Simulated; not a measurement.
C$_{2}$H$_{9}$OSi: molecular dynamics (part 1 of 5)

- system: C$_{2}$H$_{9}$OSi, multiplicity 2
- method: UKS B3LYP-D4/def2-SVP

It belongs to a series of runs on one base structure; here: dynamics from the highest image of the converged band. Figures and captions count atoms from 1; the log counts them from 0 in places.

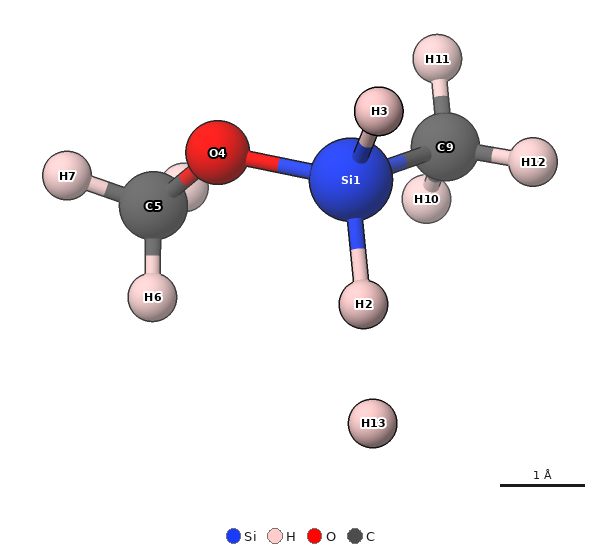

Figure 1. The starting structure (ball-and-stick view, seen at a tilt; atoms are numbered from 1 in the order of the input). Bond lengths as drawn: C–H 1.10 to 1.11 Å, C–O 1.41 Å, C–Si 1.88 Å, H–Si 1.49 to 1.54 Å and O–Si 1.67 Å.

Input file
```yaml
crystal:
  periodic: [false, false, false]
  atoms:
    - { symbol: Si, position_ang: [-0.022859, -0.040815, -0.205447] }
    - { symbol: H, position_ang: [-0.155876, 0.008039, 1.331017] }
    - { symbol: H, position_ang: [1.402854, 0.141092, -0.589033] }
    - { symbol: O, position_ang: [-0.839854, 1.253626, -0.867946] }
    - { symbol: C, position_ang: [-2.201654, 1.549801, -0.669017] }
    - { symbol: H, position_ang: [-2.453103, 1.645116, 0.404663] }
    - { symbol: H, position_ang: [-2.430378, 2.510042, -1.157644] }
    - { symbol: H, position_ang: [-2.864205, 0.779384, -1.107618] }
    - { symbol: C, position_ang: [-0.688599, -1.691144, -0.807424] }
    - { symbol: H, position_ang: [-1.736509, -1.840909, -0.500867] }
    - { symbol: H, position_ang: [-0.637961, -1.756659, -1.906604] }
    - { symbol: H, position_ang: [-0.094432, -2.519379, -0.386512] }
    - { symbol: H, position_ang: [-0.408424, 0.028706, 2.756733] }
magnetization:
  spin_polarized: true
  initial_magnetization: 1
basis:
  gaussian: { orbitals: def2-SVP }
hamiltonian:
  xc: b3lyp
  dispersion: d4
md:
  timestep: 0.5
  n_steps: 200
  ensemble: nve
  temperature: 300.0
  initial_velocities: maxwell_boltzmann
  seed: 7648
```

Run on 4 threads of Arm Neoverse V2, 24 GiB of memory available, shared host.

Command:
```bash
dft run input.yaml --threads 4 --pin off --max-ram 5120MiB --backend cpu --events-out ev --progress --plain --runs-dir out
```

Output
```
Engine: dft, aarch64-unknown-linux-gnu
Functional definition: B3LYP
  parameter a0 = 0.2
  parameter ax = 0.72
  parameter ac = 0.81
  exchange = (1 - a0 - ax)*slater_x + ax*b88_x + a0*exact_x
  correlation = (1 - ac)*vwn_rpa_c + ac*lyp_c
1133 factors; integrals over basis functions are off by at most 6.1e-4 eV
mean field evaluation 1: about -12130.3508 eV, gradient 4.3e1 eV
mean field evaluation 2: about -12118.2663 eV, gradient 6.7e1 eV
mean field evaluation 4: about -12138.6202 eV, gradient 3.4e0 eV
mean field evaluation 8: about -12138.6924 eV, gradient 7.9e-2 eV
mean field evaluation 16: about -12138.6925 eV, gradient 4.5e-5 eV
mean field -12138.69248514 eV, -446.0887209278 hartree, gradient 4.5e-5 eV, S^2 0.753284; 0 other end points of the search recorded, 0 dependent functions left out
the calculation of the forces begins
reference -12138.69277117 eV, -446.0887314389 hartree; 22, 21 occupied and 83, 84 virtual orbitals, 1133 factors
md step     0: t =     0.00 fs  T =   300.0 K  F+E_penalty+E_count = -12139.05390797 eV  E_kin = 0.426558 eV  conserved = -12138.62734998 eV  (27 SCF iters)
these checks for a lower state are left out or cut short: starts, cluster_reference, orbital_swaps, neighbouring_geometries, increment
1133 factors; integrals over basis functions are off by at most 6.1e-4 eV
mean field -12138.68016546 eV, -446.0882681878 hartree, gradient 3.3e-5 eV, S^2 0.753197; 0 other end points of the search recorded, 0 dependent functions left out
the calculation of the forces begins
reference -12138.68045162 eV, -446.0882787039 hartree; 22, 21 occupied and 83, 84 virtual orbitals, 1133 factors
md step     1: t =     0.50 fs  T =   291.6 K  F+E_penalty+E_count = -12139.04163661 eV  E_kin = 0.414569 eV  conserved = -12138.62706725 eV  (28 SCF iters, 3 dispersion substeps)
[... from here on the SCF iterations and repeated set-up lines of each step are left out, up to the last step ...]
md step     2: t =     1.00 fs  T =   268.8 K  F+E_penalty+E_count = -12139.00871069 eV  E_kin = 0.382261 eV  conserved = -12138.62644926 eV  (27 SCF iters, 3 dispersion substeps)
md step     3: t =     1.50 fs  T =   238.3 K  F+E_penalty+E_count = -12138.96456992 eV  E_kin = 0.338886 eV  conserved = -12138.62568427 eV  (27 SCF iters, 3 dispersion substeps)
md step     4: t =     2.00 fs  T =   208.2 K  F+E_penalty+E_count = -12138.92101010 eV  E_kin = 0.296007 eV  conserved = -12138.62500326 eV  (27 SCF iters, 3 dispersion substeps)
md step     5: t =     2.50 fs  T =   185.7 K  F+E_penalty+E_count = -12138.88858466 eV  E_kin = 0.263979 eV  conserved = -12138.62460560 eV  (26 SCF iters, 3 dispersion substeps)
md step     6: t =     3.00 fs  T =   175.1 K  F+E_penalty+E_count = -12138.87349157 eV  E_kin = 0.248901 eV  conserved = -12138.62459018 eV  (26 SCF iters, 3 dispersion substeps)
md step     7: t =     3.50 fs  T =   176.6 K  F+E_penalty+E_count = -12138.87604659 eV  E_kin = 0.251129 eV  conserved = -12138.62491752 eV  (26 SCF iters, 3 dispersion substeps)
md step     8: t =     4.00 fs  T =   186.9 K  F+E_penalty+E_count = -12138.89124410 eV  E_kin = 0.265800 eV  conserved = -12138.62544405 eV  (27 SCF iters, 3 dispersion substeps)
md step     9: t =     4.50 fs  T =   200.4 K  F+E_penalty+E_count = -12138.91092706 eV  E_kin = 0.284931 eV  conserved = -12138.62599640 eV  (26 SCF iters, 3 dispersion substeps)
md step    10: t =     5.00 fs  T =   211.0 K  F+E_penalty+E_count = -12138.92649241 eV  E_kin = 0.300061 eV  conserved = -12138.62643142 eV  (26 SCF iters, 3 dispersion substeps)
md step    11: t =     5.50 fs  T =   214.2 K  F+E_penalty+E_count = -12138.93119161 eV  E_kin = 0.304533 eV  conserved = -12138.62665811 eV  (29 SCF iters, 3 dispersion substeps)
md step    12: t =     6.00 fs  T =   207.5 K  F+E_penalty+E_count = -12138.92164801 eV  E_kin = 0.295021 eV  conserved = -12138.62662695 eV  (29 SCF iters, 3 dispersion substeps)
md step    13: t =     6.50 fs  T =   191.5 K  F+E_penalty+E_count = -12138.89867617 eV  E_kin = 0.272354 eV  conserved = -12138.62632183 eV  (29 SCF iters, 3 dispersion substeps)
md step    14: t =     7.00 fs  T =   170.0 K  F+E_penalty+E_count = -12138.86746993 eV  E_kin = 0.241689 eV  conserved = -12138.62578096 eV  (29 SCF iters, 3 dispersion substeps)
md step    15: t =     7.50 fs  T =   148.9 K  F+E_penalty+E_count = -12138.83684744 eV  E_kin = 0.211711 eV  conserved = -12138.62513665 eV  (29 SCF iters, 3 dispersion substeps)
md step    16: t =     8.00 fs  T =   135.3 K  F+E_penalty+E_count = -12138.81704201 eV  E_kin = 0.192423 eV  conserved = -12138.62461898 eV  (27 SCF iters, 3 dispersion substeps)
md step    17: t =     8.50 fs  T =   134.8 K  F+E_penalty+E_count = -12138.81610583 eV  E_kin = 0.191637 eV  conserved = -12138.62446894 eV  (26 SCF iters, 3 dispersion substeps)
md step    18: t =     9.00 fs  T =   148.7 K  F+E_penalty+E_count = -12138.83627041 eV  E_kin = 0.211477 eV  conserved = -12138.62479357 eV  (27 SCF iters, 3 dispersion substeps)
md step    19: t =     9.50 fs  T =   173.7 K  F+E_penalty+E_count = -12138.87238843 eV  E_kin = 0.246910 eV  conserved = -12138.62547871 eV  (29 SCF iters, 3 dispersion substeps)
md step    20: t =    10.00 fs  T =   202.2 K  F+E_penalty+E_count = -12138.91368282 eV  E_kin = 0.287434 eV  conserved = -12138.62624875 eV  (29 SCF iters, 3 dispersion substeps)
md step    21: t =    10.50 fs  T =   225.8 K  F+E_penalty+E_count = -12138.94794295 eV  E_kin = 0.321126 eV  conserved = -12138.62681711 eV  (29 SCF iters, 3 dispersion substeps)
md step    22: t =    11.00 fs  T =   238.4 K  F+E_penalty+E_count = -12138.96597402 eV  E_kin = 0.338970 eV  conserved = -12138.62700402 eV  (29 SCF iters, 3 dispersion substeps)
md step    23: t =    11.50 fs  T =   237.5 K  F+E_penalty+E_count = -12138.96447780 eV  E_kin = 0.337705 eV  conserved = -12138.62677310 eV  (29 SCF iters, 3 dispersion substeps)
md step    24: t =    12.00 fs  T =   225.4 K  F+E_penalty+E_count = -12138.94671849 eV  E_kin = 0.320505 eV  conserved = -12138.62621309 eV  (28 SCF iters, 3 dispersion substeps)
md step    25: t =    12.50 fs  T =   208.0 K  F+E_penalty+E_count = -12138.92118178 eV  E_kin = 0.295678 eV  conserved = -12138.62550337 eV  (27 SCF iters, 3 dispersion substeps)
md step    26: t =    13.00 fs  T =   192.6 K  F+E_penalty+E_count = -12138.89877886 eV  E_kin = 0.273914 eV  conserved = -12138.62486514 eV  (28 SCF iters, 3 dispersion substeps)
md step    27: t =    13.50 fs  T =   186.3 K  F+E_penalty+E_count = -12138.88940562 eV  E_kin = 0.264914 eV  conserved = -12138.62449157 eV  (28 SCF iters, 3 dispersion substeps)
md step    28: t =    14.00 fs  T =   193.0 K  F+E_penalty+E_count = -12138.89895189 eV  E_kin = 0.274475 eV  conserved = -12138.62447674 eV  (28 SCF iters, 3 dispersion substeps)
md step    29: t =    14.50 fs  T =   213.1 K  F+E_penalty+E_count = -12138.92780702 eV  E_kin = 0.303016 eV  conserved = -12138.62479130 eV  (28 SCF iters, 3 dispersion substeps)
md step    30: t =    15.00 fs  T =   243.3 K  F+E_penalty+E_count = -12138.97120535 eV  E_kin = 0.345885 eV  conserved = -12138.62532040 eV  (28 SCF iters, 3 dispersion substeps)
md step    31: t =    15.50 fs  T =   277.7 K  F+E_penalty+E_count = -12139.02078161 eV  E_kin = 0.394836 eV  conserved = -12138.62594596 eV  (28 SCF iters, 3 dispersion substeps)
md step    32: t =    16.00 fs  T =   309.3 K  F+E_penalty+E_count = -12139.06639610 eV  E_kin = 0.439802 eV  conserved = -12138.62659446 eV  (28 SCF iters, 3 dispersion substeps)
md step    33: t =    16.50 fs  T =   330.9 K  F+E_penalty+E_count = -12139.09782095 eV  E_kin = 0.470552 eV  conserved = -12138.62726876 eV  (28 SCF iters, 3 dispersion substeps)
md step    34: t =    17.00 fs  T =   334.0 K  F+E_penalty+E_count = -12139.10274701 eV  E_kin = 0.474879 eV  conserved = -12138.62786789 eV  (27 SCF iters, 3 dispersion substeps)
md step    35: t =    17.50 fs  T =   315.2 K  F+E_penalty+E_count = -12139.07624356 eV  E_kin = 0.448120 eV  conserved = -12138.62812333 eV  (28 SCF iters, 3 dispersion substeps)
md step    36: t =    18.00 fs  T =   279.3 K  F+E_penalty+E_count = -12139.02490783 eV  E_kin = 0.397089 eV  conserved = -12138.62781837 eV  (27 SCF iters, 3 dispersion substeps)
md step    37: t =    18.50 fs  T =   230.4 K  F+E_penalty+E_count = -12138.95393035 eV  E_kin = 0.327636 eV  conserved = -12138.62629421 eV  (28 SCF iters, 3 dispersion substeps)
md step    38: t =    19.00 fs  T =   186.4 K  F+E_penalty+E_count = -12138.88890765 eV  E_kin = 0.264982 eV  conserved = -12138.62392522 eV  (28 SCF iters, 3 dispersion substeps)
md step    39: t =    19.50 fs  T =   171.6 K  F+E_penalty+E_count = -12138.86646227 eV  E_kin = 0.243987 eV  conserved = -12138.62247559 eV  (29 SCF iters, 3 dispersion substeps)
md step    40: t =    20.00 fs  T =   200.0 K  F+E_penalty+E_count = -12138.90783571 eV  E_kin = 0.284356 eV  conserved = -12138.62348019 eV  (29 SCF iters, 3 dispersion substeps)
md step    41: t =    20.50 fs  T =   261.6 K  F+E_penalty+E_count = -12138.99805431 eV  E_kin = 0.371929 eV  conserved = -12138.62612513 eV  (29 SCF iters, 3 dispersion substeps)
md step    42: t =    21.00 fs  T =   329.7 K  F+E_penalty+E_count = -12139.09714540 eV  E_kin = 0.468767 eV  conserved = -12138.62837879 eV  (29 SCF iters, 3 dispersion substeps)
md step    43: t =    21.50 fs  T =   379.8 K  F+E_penalty+E_count = -12139.16926290 eV  E_kin = 0.540003 eV  conserved = -12138.62925980 eV  (28 SCF iters, 3 dispersion substeps)
md step    44: t =    22.00 fs  T =   401.8 K  F+E_penalty+E_count = -12139.20033692 eV  E_kin = 0.571333 eV  conserved = -12138.62900417 eV  (28 SCF iters, 3 dispersion substeps)
md step    45: t =    22.50 fs  T =   399.4 K  F+E_penalty+E_count = -12139.19617684 eV  E_kin = 0.567834 eV  conserved = -12138.62834306 eV  (28 SCF iters, 3 dispersion substeps)
md step    46: t =    23.00 fs  T =   372.9 K  F+E_penalty+E_count = -12139.15747134 eV  E_kin = 0.530173 eV  conserved = -12138.62729791 eV  (29 SCF iters, 3 dispersion substeps)
md step    47: t =    23.50 fs  T =   329.3 K  F+E_penalty+E_count = -12139.09414125 eV  E_kin = 0.468214 eV  conserved = -12138.62592727 eV  (29 SCF iters, 3 dispersion substeps)
md step    48: t =    24.00 fs  T =   285.9 K  F+E_penalty+E_count = -12139.03139715 eV  E_kin = 0.406556 eV  conserved = -12138.62484092 eV  (29 SCF iters, 3 dispersion substeps)
md step    49: t =    24.50 fs  T =   256.0 K  F+E_penalty+E_count = -12138.98813156 eV  E_kin = 0.364016 eV  conserved = -12138.62411583 eV  (28 SCF iters, 3 dispersion substeps)
md step    50: t =    25.00 fs  T =   247.8 K  F+E_penalty+E_count = -12138.97616951 eV  E_kin = 0.352367 eV  conserved = -12138.62380219 eV  (27 SCF iters, 3 dispersion substeps)
md step    51: t =    25.50 fs  T =   264.9 K  F+E_penalty+E_count = -12139.00059910 eV  E_kin = 0.376694 eV  conserved = -12138.62390484 eV  (29 SCF iters, 3 dispersion substeps)
md step    52: t =    26.00 fs  T =   306.2 K  F+E_penalty+E_count = -12139.05977606 eV  E_kin = 0.435340 eV  conserved = -12138.62443612 eV  (28 SCF iters, 3 dispersion substeps)
md step    53: t =    26.50 fs  T =   365.1 K  F+E_penalty+E_count = -12139.14464837 eV  E_kin = 0.519092 eV  conserved = -12138.62555610 eV  (28 SCF iters, 3 dispersion substeps)
md step    54: t =    27.00 fs  T =   425.3 K  F+E_penalty+E_count = -12139.23226904 eV  E_kin = 0.604737 eV  conserved = -12138.62753173 eV  (28 SCF iters, 3 dispersion substeps)
md step    55: t =    27.50 fs  T =   468.8 K  F+E_penalty+E_count = -12139.29575619 eV  E_kin = 0.666588 eV  conserved = -12138.62916842 eV  (28 SCF iters, 3 dispersion substeps)
md step    56: t =    28.00 fs  T =   489.1 K  F+E_penalty+E_count = -12139.32707727 eV  E_kin = 0.695428 eV  conserved = -12138.63164897 eV  (28 SCF iters, 3 dispersion substeps)
md step    57: t =    28.50 fs  T =   461.4 K  F+E_penalty+E_count = -12139.28826656 eV  E_kin = 0.656081 eV  conserved = -12138.63218510 eV  (28 SCF iters, 3 dispersion substeps)
md step    58: t =    29.00 fs  T =   387.9 K  F+E_penalty+E_count = -12139.17974896 eV  E_kin = 0.551500 eV  conserved = -12138.62824856 eV  (28 SCF iters, 3 dispersion substeps)
md step    59: t =    29.50 fs  T =   314.5 K  F+E_penalty+E_count = -12139.06902749 eV  E_kin = 0.447123 eV  conserved = -12138.62190448 eV  (28 SCF iters, 3 dispersion substeps)
md step    60: t =    30.00 fs  T =   301.7 K  F+E_penalty+E_count = -12139.04994995 eV  E_kin = 0.428954 eV  conserved = -12138.62099634 eV  (27 SCF iters, 3 dispersion substeps)
md step    61: t =    30.50 fs  T =   358.4 K  F+E_penalty+E_count = -12139.13601795 eV  E_kin = 0.509598 eV  conserved = -12138.62641988 eV  (29 SCF iters, 3 dispersion substeps)
md step    62: t =    31.00 fs  T =   434.5 K  F+E_penalty+E_count = -12139.24850764 eV  E_kin = 0.617818 eV  conserved = -12138.63068970 eV  (28 SCF iters, 3 dispersion substeps)
md step    63: t =    31.50 fs  T =   482.3 K  F+E_penalty+E_count = -12139.31673678 eV  E_kin = 0.685779 eV  conserved = -12138.63095817 eV  (28 SCF iters, 3 dispersion substeps)
md step    64: t =    32.00 fs  T =   491.4 K  F+E_penalty+E_count = -12139.32806418 eV  E_kin = 0.698739 eV  conserved = -12138.62932509 eV  (28 SCF iters, 3 dispersion substeps)
md step    65: t =    32.50 fs  T =   477.4 K  F+E_penalty+E_count = -12139.30702312 eV  E_kin = 0.678807 eV  conserved = -12138.62821625 eV  (29 SCF iters, 3 dispersion substeps)
md step    66: t =    33.00 fs  T =   446.3 K  F+E_penalty+E_count = -12139.26132494 eV  E_kin = 0.634523 eV  conserved = -12138.62680235 eV  (30 SCF iters, 3 dispersion substeps)
md step    67: t =    33.50 fs  T =   407.9 K  F+E_penalty+E_count = -12139.20563486 eV  E_kin = 0.580043 eV  conserved = -12138.62559150 eV  (30 SCF iters, 3 dispersion substeps)
md step    68: t =    34.00 fs  T =   379.6 K  F+E_penalty+E_count = -12139.16440551 eV  E_kin = 0.539704 eV  conserved = -12138.62470137 eV  (30 SCF iters, 3 dispersion substeps)
md step    69: t =    34.50 fs  T =   371.6 K  F+E_penalty+E_count = -12139.15258220 eV  E_kin = 0.528415 eV  conserved = -12138.62416750 eV  (30 SCF iters, 3 dispersion substeps)
md step    70: t =    35.00 fs  T =   388.9 K  F+E_penalty+E_count = -12139.17743601 eV  E_kin = 0.553019 eV  conserved = -12138.62441691 eV  (30 SCF iters, 3 dispersion substeps)
md step    71: t =    35.50 fs  T =   424.9 K  F+E_penalty+E_count = -12139.22996470 eV  E_kin = 0.604114 eV  conserved = -12138.62585074 eV  (29 SCF iters, 3 dispersion substeps)
md step    72: t =    36.00 fs  T =   467.9 K  F+E_penalty+E_count = -12139.29314057 eV  E_kin = 0.665318 eV  conserved = -12138.62782233 eV  (28 SCF iters, 3 dispersion substeps)
md step    73: t =    36.50 fs  T =   503.1 K  F+E_penalty+E_count = -12139.34646809 eV  E_kin = 0.715361 eV  conserved = -12138.63110667 eV  (28 SCF iters, 3 dispersion substeps)
md step    74: t =    37.00 fs  T =   498.3 K  F+E_penalty+E_count = -12139.34099762 eV  E_kin = 0.708516 eV  conserved = -12138.63248157 eV  (27 SCF iters, 3 dispersion substeps)
md step    75: t =    37.50 fs  T =   448.6 K  F+E_penalty+E_count = -12139.26632546 eV  E_kin = 0.637842 eV  conserved = -12138.62848351 eV  (28 SCF iters, 3 dispersion substeps)
md step    76: t =    38.00 fs  T =   400.4 K  F+E_penalty+E_count = -12139.19103427 eV  E_kin = 0.569305 eV  conserved = -12138.62172926 eV  (28 SCF iters, 3 dispersion substeps)
md step    77: t =    38.50 fs  T =   415.1 K  F+E_penalty+E_count = -12139.21246121 eV  E_kin = 0.590236 eV  conserved = -12138.62222540 eV  (29 SCF iters, 3 dispersion substeps)
md step    78: t =    39.00 fs  T =   487.8 K  F+E_penalty+E_count = -12139.32317022 eV  E_kin = 0.693567 eV  conserved = -12138.62960338 eV  (28 SCF iters, 3 dispersion substeps)
md step    79: t =    39.50 fs  T =   550.0 K  F+E_penalty+E_count = -12139.41586632 eV  E_kin = 0.782089 eV  conserved = -12138.63377762 eV  (28 SCF iters, 3 dispersion substeps)
md step    80: t =    40.00 fs  T =   553.3 K  F+E_penalty+E_count = -12139.41910541 eV  E_kin = 0.786733 eV  conserved = -12138.63237202 eV  (28 SCF iters, 3 dispersion substeps)
md step    81: t =    40.50 fs  T =   503.3 K  F+E_penalty+E_count = -12139.34445582 eV  E_kin = 0.715673 eV  conserved = -12138.62878279 eV  (29 SCF iters, 3 dispersion substeps)
md step    82: t =    41.00 fs  T =   435.5 K  F+E_penalty+E_count = -12139.24526340 eV  E_kin = 0.619239 eV  conserved = -12138.62602432 eV  (29 SCF iters, 3 dispersion substeps)
md step    83: t =    41.50 fs  T =   374.8 K  F+E_penalty+E_count = -12139.15665442 eV  E_kin = 0.532927 eV  conserved = -12138.62372754 eV  (30 SCF iters, 3 dispersion substeps)
md step    84: t =    42.00 fs  T =   343.5 K  F+E_penalty+E_count = -12139.11107816 eV  E_kin = 0.488338 eV  conserved = -12138.62273968 eV  (28 SCF iters, 3 dispersion substeps)
md step    85: t =    42.50 fs  T =   355.1 K  F+E_penalty+E_count = -12139.12790306 eV  E_kin = 0.504872 eV  conserved = -12138.62303151 eV  (28 SCF iters, 3 dispersion substeps)
md step    86: t =    43.00 fs  T =   406.8 K  F+E_penalty+E_count = -12139.20285850 eV  E_kin = 0.578411 eV  conserved = -12138.62444783 eV  (30 SCF iters, 3 dispersion substeps)
md step    87: t =    43.50 fs  T =   481.0 K  F+E_penalty+E_count = -12139.31088489 eV  E_kin = 0.683957 eV  conserved = -12138.62692796 eV  (29 SCF iters, 3 dispersion substeps)
md step    88: t =    44.00 fs  T =   551.7 K  F+E_penalty+E_count = -12139.41397569 eV  E_kin = 0.784401 eV  conserved = -12138.62957433 eV  (28 SCF iters, 3 dispersion substeps)
md step    89: t =    44.50 fs  T =   595.0 K  F+E_penalty+E_count = -12139.47893763 eV  E_kin = 0.846010 eV  conserved = -12138.63292790 eV  (28 SCF iters, 3 dispersion substeps)
md step    90: t =    45.00 fs  T =   578.2 K  F+E_penalty+E_count = -12139.45659406 eV  E_kin = 0.822179 eV  conserved = -12138.63441500 eV  (27 SCF iters, 3 dispersion substeps)
md step    91: t =    45.50 fs  T =   495.1 K  F+E_penalty+E_count = -12139.33431646 eV  E_kin = 0.703969 eV  conserved = -12138.63034750 eV  (27 SCF iters, 3 dispersion substeps)
md step    92: t =    46.00 fs  T =   396.0 K  F+E_penalty+E_count = -12139.18477848 eV  E_kin = 0.563000 eV  conserved = -12138.62177833 eV  (28 SCF iters, 3 dispersion substeps)
md step    93: t =    46.50 fs  T =   362.4 K  F+E_penalty+E_count = -12139.13476251 eV  E_kin = 0.515351 eV  conserved = -12138.61941105 eV  (26 SCF iters, 3 dispersion substeps)
md step    94: t =    47.00 fs  T =   415.9 K  F+E_penalty+E_count = -12139.21787269 eV  E_kin = 0.591392 eV  conserved = -12138.62648019 eV  (28 SCF iters, 3 dispersion substeps)
md step    95: t =    47.50 fs  T =   493.0 K  F+E_penalty+E_count = -12139.33332526 eV  E_kin = 0.701035 eV  conserved = -12138.63229046 eV  (27 SCF iters, 3 dispersion substeps)
md step    96: t =    48.00 fs  T =   530.3 K  F+E_penalty+E_count = -12139.38622236 eV  E_kin = 0.753951 eV  conserved = -12138.63227103 eV  (27 SCF iters, 3 dispersion substeps)
md step    97: t =    48.50 fs  T =   516.8 K  F+E_penalty+E_count = -12139.36432486 eV  E_kin = 0.734796 eV  conserved = -12138.62952916 eV  (28 SCF iters, 3 dispersion substeps)
md step    98: t =    49.00 fs  T =   476.6 K  F+E_penalty+E_count = -12139.30485220 eV  E_kin = 0.677647 eV  conserved = -12138.62720496 eV  (29 SCF iters, 3 dispersion substeps)
md step    99: t =    49.50 fs  T =   431.1 K  F+E_penalty+E_count = -12139.23844845 eV  E_kin = 0.612991 eV  conserved = -12138.62545752 eV  (28 SCF iters, 3 dispersion substeps)
md step   100: t =    50.00 fs  T =   396.4 K  F+E_penalty+E_count = -12139.18809475 eV  E_kin = 0.563628 eV  conserved = -12138.62446653 eV  (29 SCF iters, 3 dispersion substeps)
```

Time and hardware: the B3LYP-D4/def2-SVP dynamics run behind this (13 atoms in its input) took 4.7 min on 4 threads of Arm Neoverse V2. The machine was shared, so the time is rough. The program was a development build.
